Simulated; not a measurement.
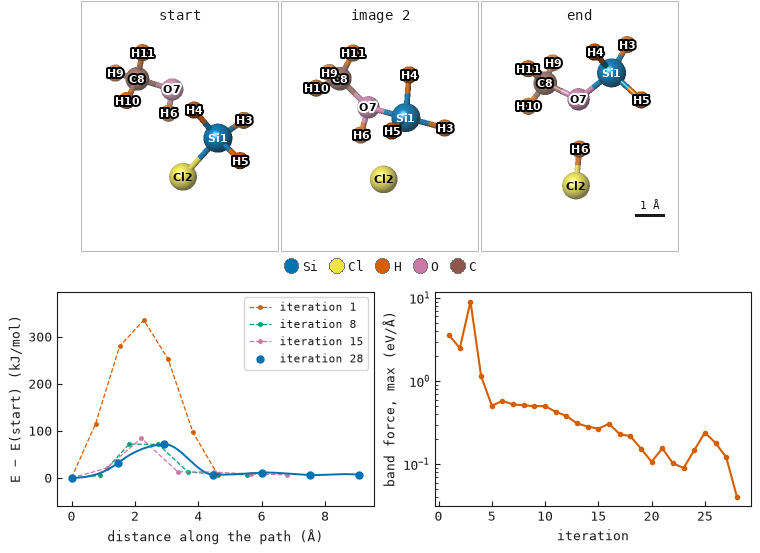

NEB run on CH7ClOSi, made up at the start of SiH3Cl and CH$_{4}$O. Images are numbered from 0 (start) to 6 (end). The plot follows the band through its iterations. A ball-and-stick model, seen from a free direction.

These are results of an electronic-structure code, RKS PBE0-D4/def2-SVP, not measurements.

Input
```yaml
crystal:
  periodic: [false, false, false]
  atoms:
    - {symbol: Si, position_ang: [-0.770988, 1.769177, -0.363378]}
    - {symbol: Cl, position_ang: [1.263807, 1.832123, -0.736724]}
    - {symbol: H, position_ang: [-1.456651, 1.143215, -1.511262]}
    - {symbol: H, position_ang: [-1.007744, 1.052175, 0.906857]}
    - {symbol: H, position_ang: [-1.199981, 3.182280, -0.224587]}
    - {symbol: H, position_ang: [0.810548, -0.833471, -1.087137]}
    - {symbol: O, position_ang: [0.054215, -1.184735, -0.609672]}
    - {symbol: C, position_ang: [0.501344, -1.642960, 0.647521]}
    - {symbol: H, position_ang: [1.199809, -2.482385, 0.553863]}
    - {symbol: H, position_ang: [0.981896, -0.847613, 1.229739]}
    - {symbol: H, position_ang: [-0.376254, -1.987907, 1.194880]}
basis:
  gaussian: {orbitals: def2-SVP}
hamiltonian: {xc: pbe0, dispersion: d4}
neb:
  images: 5
  climbing: true
  max_iterations: 40
  initial_path: idpp
  final_atoms:
    - {symbol: Si, position_ang: [-1.229887, 0.927479, 0.002795]}
    - {symbol: Cl, position_ang: [2.948717, 0.969429, -1.046297]}
    - {symbol: H, position_ang: [-2.263253, 0.258256, -0.830625]}
    - {symbol: H, position_ang: [-1.713235, 0.988586, 1.407390]}
    - {symbol: H, position_ang: [-0.914653, 2.276039, -0.514390]}
    - {symbol: H, position_ang: [1.741282, 0.670555, -0.647943]}
    - {symbol: O, position_ang: [0.190202, 0.077096, -0.069264]}
    - {symbol: C, position_ang: [0.282446, -1.274900, 0.345174]}
    - {symbol: H, position_ang: [-0.384800, -1.911133, -0.244457]}
    - {symbol: H, position_ang: [1.310444, -1.604977, 0.191922]}
    - {symbol: H, position_ang: [0.032737, -1.376530, 1.405795]}
```

Command:
```bash
dft run in.yaml --threads 4 --pin off --events-out ev --progress --plain --max-ram 9574MiB
```

### How did the profile develop, and is the result final?

The run is converged, with reservations. The band converged in 28 iterations. The largest component of the band force went from 3.6 to 0.041 eV/Å. The climbing image converged on the top of the path. The largest force component is 0.64 eV/Å at the start and 0.73 eV/Å at the end; unless such forces sit on atoms held in place, that end is no minimum, and the barrier measured from it can be far off. The first iteration put the highest image at 335.5 kJ/mol. The energy climbs by 71.5 kJ/mol to image 2 and then falls by 64.7 kJ/mol, so the end point sits at +6.7 kJ/mol. The profile has 2 maxima (images 2, 4) with a dip at image 3 (+7.0 kJ/mol), so the process runs in steps.

Limits of the set-up: the start holds two separate molecules, 2.7 Å apart at their closest, whose relative position is a soft coordinate.

A run of the calculation behind this (11 atoms in its input) took 3.7 min on 4 threads of Arm Neoverse V2. The host was shared, and the program was a development build.
